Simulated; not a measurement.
**Hg3O: a trial structure relaxed**

Where does Hg3O go from the start given, Cu3Au (L1_2) type (Pm-3m, No. 221)?

Program: an electronic-structure code. Level of theory: DFT PBE, scalar-relativistic, plane waves, PAW. These are calculated values, not measurements.

## (1) The starting structure

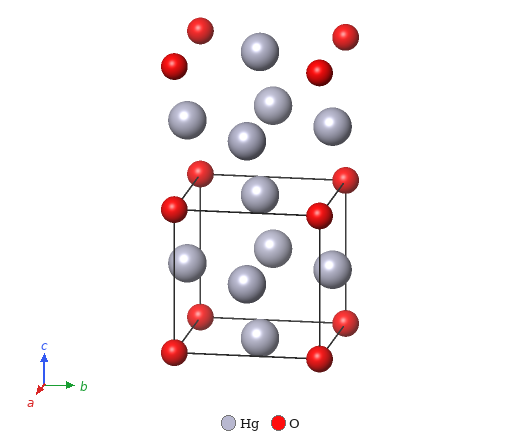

Start, viewed slightly off an axis; mercury light grey, oxygen red. 1×1×2 cells are drawn. Atoms on the faces are drawn again on the opposite ones.

Coordinates:

```xyz
4
Lattice="4.3247 0.0000 0.0000 0.0000 4.3247 0.0000 0.0000 0.0000 4.3247" Properties=species:S:1:pos:R:3 pbc="T T T"
Hg    0.0000    2.1624    2.1624
Hg    2.1624    0.0000    2.1624
Hg    2.1624    2.1624    0.0000
O     0.0000    0.0000    0.0000
```

## (2) Probe: one point at the start

The input, input.yaml:

```yaml
crystal:
  lattice:
    - [4.324724172, 0.0, 0.0]
    - [0.0, 4.324724172, 0.0]
    - [0.0, 0.0, 4.324724172]
  atoms:
    - { symbol: Hg, position: [0.0, 0.5, 0.5] }
    - { symbol: Hg, position: [0.5, 0.0, 0.5] }
    - { symbol: Hg, position: [0.5, 0.5, 0.0] }
    - { symbol: O, position: [0.0, 0.0, 0.0] }
basis:
  ecutwfc: 420
kpoints:
  mp_grid: { grid: [4, 4, 4] }
hamiltonian:
  xc: pbe
scf:
  occupations: { method: gaussian, width: 0.1 }
  lower_state_search: "off"
output:
  forces: true
  stress: true
  eigenvalues: true
```

The run is started by

```sh
> dft run input.yaml --threads 1 --pin off --max-ram 2560MiB --backend cpu --events-out ev --progress --plain --runs-dir out
```

The program printed, shortened:

```text
Warning: RAYON_NUM_THREADS=1 ignored (pool sized by the plan → 1); use --threads N
[...]
Pseudopotentials: kind: paw
Pseudopotential: Hg, paw, valence charge 20, recommended cutoff 420 eV (normal), Hg.paw
Pseudopotential: O, paw, valence charge 6, recommended cutoff 420 eV (normal), O.paw
Functional definition: PBE
[...]
Crystal: 4 atoms, lattice volume = 80.886 Å³
Basis set: ecut = 420 eV, 1575 PW (Γ), exchange–correlation on 60×60×60 points (8 copies of the dense FFT grid, shifted against one another)
Bands: 40, of which v1, the nominal top of the filled ones, is band 33 counted from 1 (32 counted from 0)
Symmetry: 48 space group operations
Space group: Pm-3m (ITA 221), of the structure as read, at distance tolerance 4.3e-5 Å
[...]
SCF converged after 7 iterations
Free energy (F): -42003.816292 eV
[...]
E sigma→0 (E₀):  -42003.808663 eV
Entropy (-TS):   -0.015259 eV (-3.815 meV/atom)
Fermi energy:    12.682752 eV
[...]
--- Forces (eV/Å), atoms counted from 1 ---
  atom   1  Hg     0.00000000    -0.00000000    -0.00000000
  atom   2  Hg     0.00000000    -0.00000000     0.00000000
  atom   3  Hg     0.00000000    -0.00000000    -0.00000000
  atom   4  O     -0.00000000     0.00000000    -0.00000000
[...]
--- Stress (GPa, compression-positive) ---
       -0.970335       0.000000      -0.000000
       -0.000000      -0.970335      -0.000000
        0.000000      -0.000000      -0.970335
  P = ⅓ Tr σ = -0.9703 GPa (-9.703 kbar)
--- Band table (eV; the first three rows and the last of 10) ---
[...]
```

Wall time 2.5 s (1 thread of Intel Xeon Platinum 8259CL at 2.50GHz (Skylake/Cascade Lake), shared host); peak memory 0.38 GiB.

The probe gives pressure -1.0 GPa, largest force 0.00 eV/Å, gap on this mesh none (metal). By this gap the next run takes a mesh of 12×12×12.

(Continued in part 2 of 3.)
